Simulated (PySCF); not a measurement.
# One shape, several levels: MgHF (SMILES [F][MgH])

We compute a comparison of 5 runs (B2PLYP/STO-3G, PBE/STO-3G, CCSDTQ/STO-3G, CISD/STO-3G, CCSD(T)/STO-3G) of MgHF. Input form: a Python script.

The calculation is run with PySCF 2.14.0.

2 further runs of the same task are left out: 2 set aside as unsound or not needed.

## (1) The structure to begin with

MgHF: 3 atoms, total charge 0, spin state singlet. As SMILES, `[F][MgH]`. Geometry: relaxed at PBE0-D4/def2-TZVP.

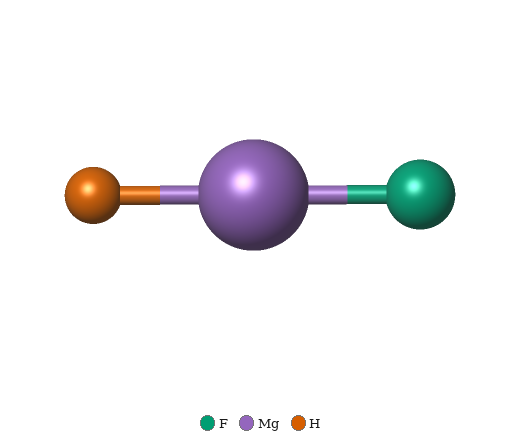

Viewed from a chosen angle; fluorine teal, magnesium purple, hydrogen orange.

## (2) A single-point energy at B2PLYP/STO-3G (run 1)

job.py

```python
from pyscf import gto, dft, mp

mol = gto.M(
    atom=[
    ('F', (-1.378600, 0.792200, -0.675100)),
    ('Mg', (0.014500, -0.032400, 0.004400)),
    ('H', (1.353200, -0.824800, 0.657400)),
],
    verbose=3,
    max_memory=1860,
    spin=0,
    charge=0,
    basis='sto-3g',
)

mf = dft.RKS(mol)
mf.xc = '0.53*HF + 0.47*B88, 0.73*LYP'
mf.conv_tol = 1e-10
mf.grids.level = 5
mf.kernel()
if not mf.converged:
    mf = mf.newton().run(mf.mo_coeff, mf.mo_occ)

pt = mp.MP2(mf, frozen=2).run()
e_tot = mf.e_tot + 0.27 * pt.e_corr
print('PT2 part  %.8f' % (0.27 * pt.e_corr))
print('E(%s) = %.9f' % ('B2PLYP', e_tot))
```

Launch:

```console
$ OMP_NUM_THREADS=1 python job.py
```

The log of the run:

```text
converged SCF energy = -296.294708445927
E(RMP2) = -296.371922738611  E_corr = -0.0772142926843665
E(SCS-RMP2) = -296.373981643442  E_corr = -0.0792731975151694
PT2 part  -0.02084786
E(B2PLYP) = -296.315556305
```

Run time: 1.6 s. Hardware: 1 thread of Arm Neoverse V1, shared host; peak memory 0.17 GiB.

## (3) A single-point energy at PBE/STO-3G (run 2)

job.py

```python
# [F][MgH]
from pyscf import gto, dft

molecule = gto.Mole()
molecule.atom = 'F -1.378600 0.792200 -0.675100; Mg 0.014500 -0.032400 0.004400; H 1.353200 -0.824800 0.657400'
molecule.spin = 0
molecule.basis = 'sto-3g'
molecule.max_memory = 1860
molecule.verbose = 3
molecule.build()

myscf = dft.RKS(molecule, xc='pbe')
myscf.grids.level = 5
myscf.conv_tol = 1e-10
myscf.kernel()
if not myscf.converged:
    myscf = myscf.newton().run(myscf.mo_coeff, myscf.mo_occ)

e_final = myscf.e_tot
print(f'total energy: {e_final:.8f} hartree')
```

Launch:

```console
$ OMP_NUM_THREADS=1 python job.py
```

The log of the run:

```text
converged SCF energy = -296.308896590185
total energy: -296.30889659 hartree
```

Run time: 1.6 s. Hardware: 1 thread of Arm Neoverse V1, shared host; peak memory 0.17 GiB.

## (4) A single-point energy at CCSDTQ/STO-3G (run 3)

job.py

```python
from pyscf import gto, scf, cc

system = gto.M(
    atom='''
F     -2.605176     1.497041    -1.275754
Mg     0.027401    -0.061227     0.008315
H      2.557177    -1.558646     1.242306
''',
    unit='bohr',
    max_memory=1860,
    verbose=3,
    basis='sto-3g',
)

mf = scf.RHF(system)
mf.conv_tol = 1e-10
mf.kernel()
if not mf.converged:
    mf = mf.newton().run(mf.mo_coeff, mf.mo_occ)

mycc = cc.CCSDTQ(mf, frozen=2)
mycc.kernel()
etot = mycc.e_tot
print('E(%s) = %.9f' % ('CCSDTQ', etot))
```

Launch:

```console
$ OMP_NUM_THREADS=1 python job.py
```

The log of the run:

```text
converged SCF energy = -295.720582762612
_make_eris_incore_RCCSDTQ
RCCSDTQ converged
E(RCCSDTQ) = -295.7873896332088   E_corr = -0.06680687059674943
E_corr(same-spin) = -0.0112872335807787
E_corr(oppo-spin) = -0.0555196370159707
E(CCSDTQ) = -295.787389633
```

Wall time 18 s (1 thread of Arm Neoverse V1, shared host); peak memory 0.13 GiB.

Run 4 isn't shown in full; the table further down has it.

## (5) The energy at CCSD(T)/STO-3G (run 5)

calc.py

```python
# [F][MgH]
from pyscf import gto, cc

molecule = gto.Mole()
molecule.atom = 'F -1.378600 0.792200 -0.675100; Mg 0.014500 -0.032400 0.004400; H 1.353200 -0.824800 0.657400'
molecule.verbose = 3
molecule.max_memory = 1860
molecule.basis = 'sto-3g'
molecule.charge = 0
molecule.spin = 0
molecule.build()

myscf = molecule.RHF()
myscf.conv_tol = 1e-10
myscf.kernel()
if not myscf.converged:
    myscf = myscf.newton().run(myscf.mo_coeff, myscf.mo_occ)

mycc = cc.CCSD(myscf, frozen=2)
mycc.kernel()
e_t = mycc.ccsd_t()
etot = mycc.e_tot + e_t
print('Final energy', etot)
```

Launch:

```console
$ OMP_NUM_THREADS=1 python calc.py
```

The log of the run:

```text
converged SCF energy = -295.720582720356
E(CCSD) = -295.7833630501456  E_corr = -0.062780329790109
CCSD(T) correction = -0.00366314673901803
Final energy -295.78702619688465
```

Wall time 0.82 s (1 thread of Arm Neoverse V1, shared host); peak memory 0.12 GiB.

## (6) Overview of the runs

```csv
run,level,frozen core orbitals,integration grid,energy (Eh),dipole moment (D) of the reference,HOMO energy (eV),LUMO energy (eV),wall time
1,B2PLYP/STO-3G,2,5,-296.315556,0.35,-4.57,8.56,1.6 s
2,PBE/STO-3G,–,5,-296.308897,0.09,-0.45,5.93,1.6 s
3,CCSDTQ/STO-3G,2,–,-295.787390,0.62,-7.31,11.44,18 s
4,CISD/STO-3G,2,–,-295.782630,0.62,-7.31,11.44,0.76 s
5,CCSD(T)/STO-3G,2,–,-295.787026,0.62,-7.31,11.44,0.82 s
```

## (7) Summary of results

| quantity | value |
| --- | --- |
| run 5: total energy | -295.78703 Eh |
| run 5: dipole moment (Hartree–Fock density) | 0.62 D |
| run 5: HOMO energy (Hartree–Fock orbitals) | -7.31 eV |
| run 5: LUMO energy (Hartree–Fock orbitals) | 11.44 eV |
| run 5: HOMO–LUMO gap (Hartree–Fock orbitals) | 18.74 eV |
| run 5: correlation energy (2 core orbitals frozen) | -66.4 mEh |
| run 5: (T) correction | -3.66 mEh |
| run 5: T1 diagnostic | 0.013 |

**Reading.** Totals of different functionals can't be ranked against each other. In runs 1, 2, 3, 4, 5 the basis is minimal, so the values are rough. All runs together took 23 s, the longest 18 s.
